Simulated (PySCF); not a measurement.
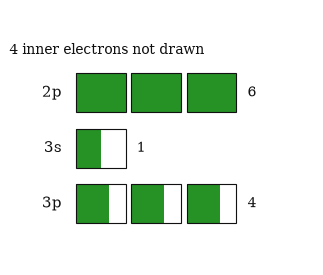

*The outer shells of the nominal configuration: a box for each of the 2l + 1 orbitals, shaded by the share of the shell that is filled, with the electron count at the right.*

# Run report: S⁺, atomic calculation

S⁺, configuration 1s2 2s2 2p6 3s1 3p4, multiplicity 2. Computed at this level: unrestricted HF, aug-cc-pCVTZ-DK, spin-free X2C-1e, Gaussian nucleus (PySCF).

## Input
```python
from pyscf import gto, scf, dft, mp, cc
import basis_set_exchange as bse
mol = gto.M(atom="S 0 0 0", charge=1, spin=1, symmetry="D2h",
            basis=gto.basis.parse(bse.get_basis("aug-cc-pCVTZ-DK", elements=["S"], fmt="nwchem")),
            nucmod="G")
mf = scf.UHF(mol).sfx2c1e()
mf.irrep_nelec = {'Ag': (2, 3), 'B1u': (2, 1), 'B2u': (2, 2), 'B3u': (2, 1)}
mf.kernel()
```

The script is an equivalent of what the driver set up; the driver started from orbitals of its own, so the log can be shorter than this script's would be, and it computed the properties (radii, ⟨L²⟩, response) afterwards. It held the occupations shell by shell, which the script's counts by irreducible representation don't always enforce.

## Output (extracts)
```
damping factor = 0
level_shift factor = 0
DIIS = <class 'pyscf.scf.diis.CDIIS'>
diis_start_cycle = 1
diis_space = 10
diis_damp = 0
SCF conv_tol = 1e-09
SCF conv_tol_grad = None
number electrons alpha = 8  beta = 7
cycle= 1 E= -397.636124224967  delta_E= -0.00466  |g|= 0.0257  |ddm|= 0.0581
cycle= 2 E= -397.636651459238  delta_E= -0.000527  |g|= 0.0092  |ddm|= 0.0221
cycle= 3 E= -397.636731601948  delta_E= -8.01e-05  |g|= 0.000562  |ddm|= 0.0147
cycle= 4 E= -397.636732003434  delta_E= -4.01e-07  |g|= 0.00016  |ddm|= 0.00225
cycle= 5 E= -397.636732037805  delta_E= -3.44e-08  |g|= 4.16e-05  |ddm|= 0.0007
cycle= 6 E= -397.636732039545  delta_E= -1.74e-09  |g|= 6.2e-06  |ddm|= 0.000173
cycle= 7 E= -397.636732039583  delta_E= -3.82e-11  |g|= 1.2e-06  |ddm|= 2.28e-05
converged SCF energy = -397.636732039583  <S^2> = 1.7538666  2S+1 = 2.8311599
```

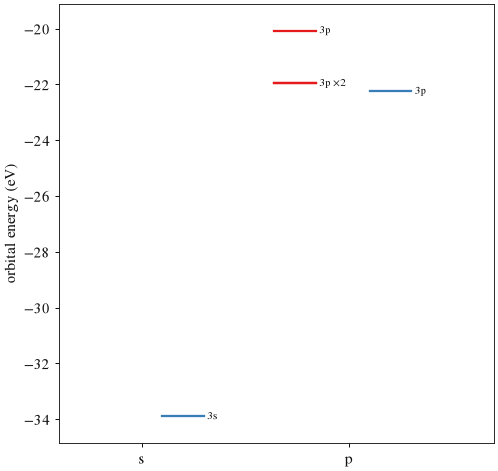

*Orbital energies of the mean field, from the top down to −33.9 eV, by angular momentum, α spin at the left of each column and β at the right; ×n counts the orbitals under one label. Empty levels that the record names by l alone aren't drawn.*

The highest filled orbital is 3p α at −20.1 eV, the lowest empty one s α at −25.0 eV.

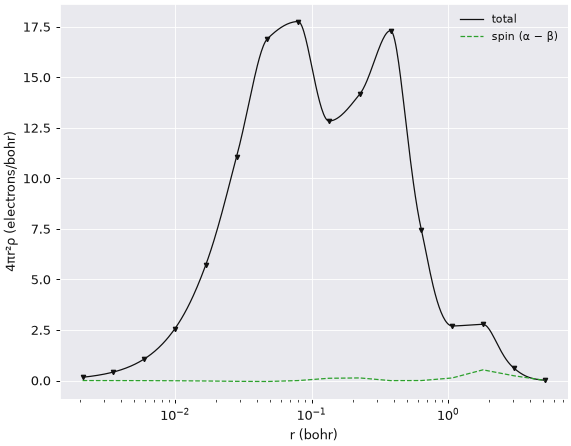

*Spherically averaged radial density 4πr²ρ of the mean field and its spin part; markers are the stored points, which are sparse, and the line is a monotone interpolation between them.*

The largest stored value is 17.8 electrons/bohr at r = 0.080 bohr. Root-mean-square radii of the shells: 1s 0.112, 2p 0.490, 2s 0.516, 3s 1.75, 3p 2.08 bohr.

## Results in brief

| quantity | value |
| --- | --- |
| outcome | converged |
| total energy | −397.636732 hartree |
| ⟨S²⟩ | 1.754 |
| ⟨L²⟩ | 2.03 |
| SCF iterations | 7 |
| hardware | 1 CPU thread, shared host |
| CPU time | 2.1 s (integrals apart) |

## Remarks

The driver held the occupations shell by shell, and empty s levels lie below the filled 3p. This is not the ground configuration of the species. ⟨S²⟩ is 1.75 where a pure state of this multiplicity has 0.75, so the determinant is spin-contaminated.
